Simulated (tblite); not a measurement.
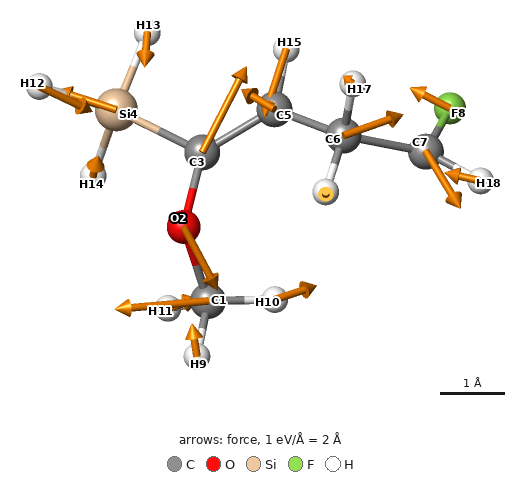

Starting geometry of C5H10FOSi (multiplicity 2) with the computed forces as orange arrows. The picture is a ball-and-stick view, seen at a tilt.

Computed with GFN2-xTB geometry optimisation, gas phase in tblite 0.8.0. 

Question: Is this structure relaxed? If not, where do the atoms go?

Answer: It isn't relaxed: the largest force vector, on C atoms, is 0.77 eV/Å. The final displacements have little in common with the starting forces (cosine between the two patterns 0.10). After 223 geometry steps the energy has fallen by 31.2 kJ/mol. The largest move after the best rigid fit is that of an H atom, 1.97 Å. By element the largest moves are H 1.97 Å, F 1.12 Å, O 0.96 Å, C 0.60 Å, Si 0.56 Å. Near-neighbour distances that change, for instance: H–Si 1.495 → 1.467 Å, C–H 1.099 → 1.078 Å, C–O 1.423 → 1.402 Å, H–Si 1.478 → 1.458 Å. Among the angles between lasting bonds that change: C–C–C 112.4° → 104.6°, C–O–C 112.2° → 118.0°, O–C–Si 116.7° → 122.4°. Among other motions, groups turn about C–O by about 100°.

Timing: the GFN2-xTB geometry optimisation behind this (18 atoms in its input) took 1.4 s of wall time on one thread of Arm Neoverse V2, with a peak memory of 0.18 GiB. The host was shared, so the time is rough.
